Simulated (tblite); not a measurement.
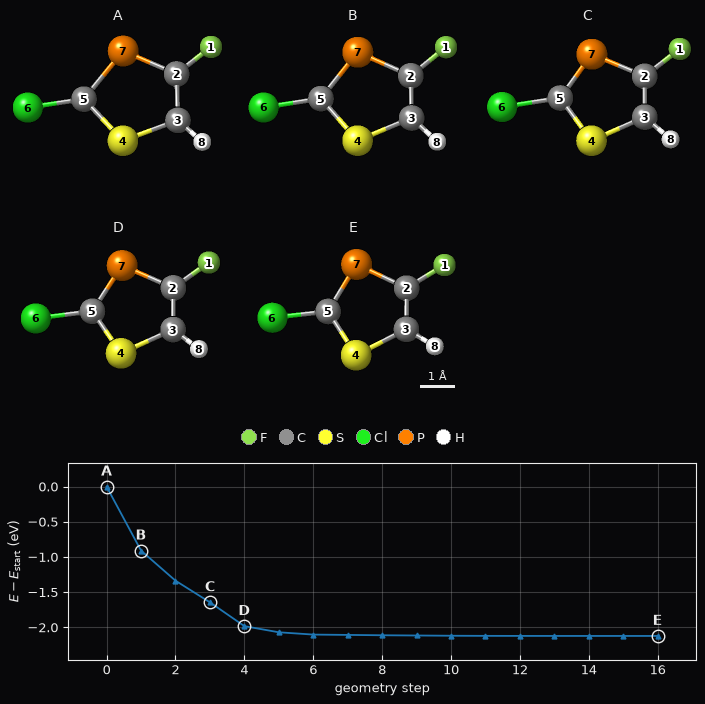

Frames of a relaxation of C3HClFPS, marked on the history of the run. The picture is a ball-and-stick view, seen at a tilt.

All numbers below come from GFN2-xTB geometry optimisation, gas phase (tblite). 

### Describe the path.

Cl6 moves most after the best rigid fit: 0.30 Å. By element the largest moves are Cl 0.30 Å, C 0.28 Å, H 0.26 Å, F 0.20 Å, S 0.09 Å, P 0.06 Å. Among the contacts that change: C5–P7 1.912 → 1.718 Å, C2–C3 1.525 → 1.354 Å, S4–C5 1.895 → 1.734 Å, C2–P7 1.864 → 1.779 Å. Bond angles that change, for instance: S4–C5–P7 101.7° → 119.7°, C3–S4–C5 111.3° → 94.3°, C2–C3–H8 137.3° → 125.4°. After 16 geometry steps the energy has fallen by 2.121 eV. From step 0 to 1: C3 moves most (0.09 Å), energy −0.909 eV. From step 1 to 3: C5 moves most (0.14 Å), energy −0.734 eV. From step 3 to 4: Cl6 moves most (0.12 Å), energy −0.339 eV. From step 4 to 16: H8 moves most (0.09 Å), energy −0.139 eV.

```json
{"step": "0", "E − E(0), eV": "0.0000"}
{"step": "1", "E − E(0), eV": "-0.9086"}
{"step": "2", "E − E(0), eV": "-1.3357"}
{"step": "3", "E − E(0), eV": "-1.6428"}
{"step": "4", "E − E(0), eV": "-1.9813"}
{"step": "5", "E − E(0), eV": "-2.0685"}
{"step": "6", "E − E(0), eV": "-2.1013"}
{"step": "7", "E − E(0), eV": "-2.1060"}
{"step": "8", "E − E(0), eV": "-2.1108"}
{"step": "9", "E − E(0), eV": "-2.1142"}
{"step": "10", "E − E(0), eV": "-2.1178"}
{"step": "11", "E − E(0), eV": "-2.1194"}
{"step": "12", "E − E(0), eV": "-2.1201"}
{"step": "13", "E − E(0), eV": "-2.1204"}
{"step": "14", "E − E(0), eV": "-2.1205"}
{"step": "15", "E − E(0), eV": "-2.1205"}
{"step": "16", "E − E(0), eV": "-2.1205"}
```
